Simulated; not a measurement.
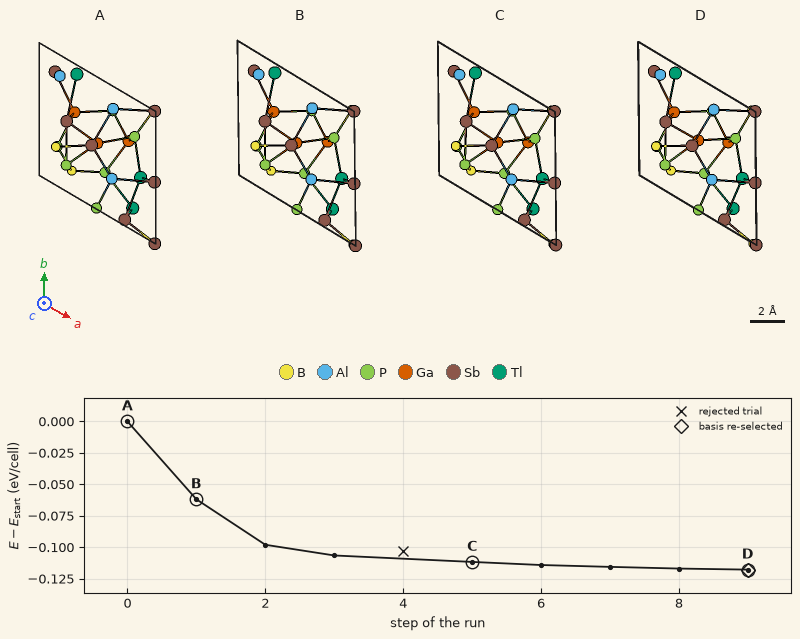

Frames of a relaxation of solid AlTlGaBSb₂P₂ (a generated structure, set up in P1) (coarse preliminary run), marked on the history of the run. Style: ball-and-stick. Shown: the cell of the calculation (origin shifted), along the c axis.

Case: elements placed on the zinc blende lattice with like neighbours, relaxed further on a centred mesh.

Level of theory: DFT PBEsol, scalar-relativistic, plane waves, PAW. Settings: plane-wave cutoff 420 eV; k-point mesh 3 × 3 × 2; occupations gaussian; smearing width 0.1 eV; no spin polarisation; cell and atoms relaxed; force threshold 0.04 eV/Å; at most 25 steps.

**What happens along the run?**

Over 7 accepted moves (9 points after the start) the energy falls by 0.118 eV per cell of the calculation. The largest force component goes from 0.27 to 0.023 eV/Å. The pressure goes from 0.15 to 0.00 GPa. The line search rejected the trial step at point 4 of the run. At 1 point the geometry stayed and the basis and grid were re-selected for the new cell (energy shift of 0.8 meV per cell of the calculation at most each time). The atom that moves furthest relative to the cell is a Ga atom (0.20 Å along [1 3 0]). Largest moves by element: Ga 0.20 Å, B 0.11 Å, P 0.11 Å, Tl 0.11 Å, Sb 0.10 Å, Al 0.09 Å. The drawn cell changes as follows: a 8.087 → 8.169 Å (+1.0 %), b 7.927 → 7.983 Å (+0.7 %), c 9.779 → 9.754 Å (−0.3 %), α 90.2° → 90.1°, β 88.7° → 88.5°, γ 120.5° → 121.4°; the volume changes by +0.5 %. Near-neighbour distances that change, for instance: Ga–P 2.607 → 2.810 Å, Sb–Tl 3.092 → 3.205 Å, Sb–Tl 3.664 → 3.587 Å, P–Sb 2.631 → 2.574 Å. Bond angles that change, for instance: B–P–Ga 125.0° → 114.8°, P–B–Sb 88.3° → 96.4°, P–Ga–Sb 116.0° → 123.1°. The space group stays P1 (No. 1). The run took 81 s on 4 threads of AMD EPYC 9R45 96-Core Processor (Zen 5), with other jobs on the host, peak memory 2.1 GiB. From step 0 to 1: a Tl atom moves most (0.09 Å), volume +0.6 %, energy −61.9 meV per cell of the calculation. From step 1 to 5: Ga and Tl atoms move most (0.05 Å), volume −0.2 %, energy −49.7 meV per cell of the calculation. From step 5 to 9: a Ga atom moves most (0.13 Å), energy −6.1 meV per cell of the calculation.

| step | E − E(0), meV/atom | largest force component, eV/Å | pressure, GPa | volume, Å³/atom | note |
| --- | --- | --- | --- | --- | --- |
| 0 | 0.00 | 0.2686 | 0.15 | 22.500 |  |
| 1 | -2.58 | 0.2825 | -0.13 | 22.624 |  |
| 2 | -4.08 | 0.1263 | -0.08 | 22.603 |  |
| 3 | -4.44 | 0.0751 | -0.03 | 22.591 |  |
| 4 | -4.31 | 0.1129 | -0.05 | 22.630 | rejected |
| 5 | -4.65 | 0.0358 | 0.01 | 22.590 |  |
| 6 | -4.75 | 0.0365 | 0.01 | 22.598 |  |
| 7 | -4.81 | 0.0342 | 0.01 | 22.600 |  |
| 8 | -4.87 | 0.0229 | 0.00 | 22.607 |  |
| 9 | -4.91 | 0.0228 | 0.00 | 22.607 | same geometry, new basis |
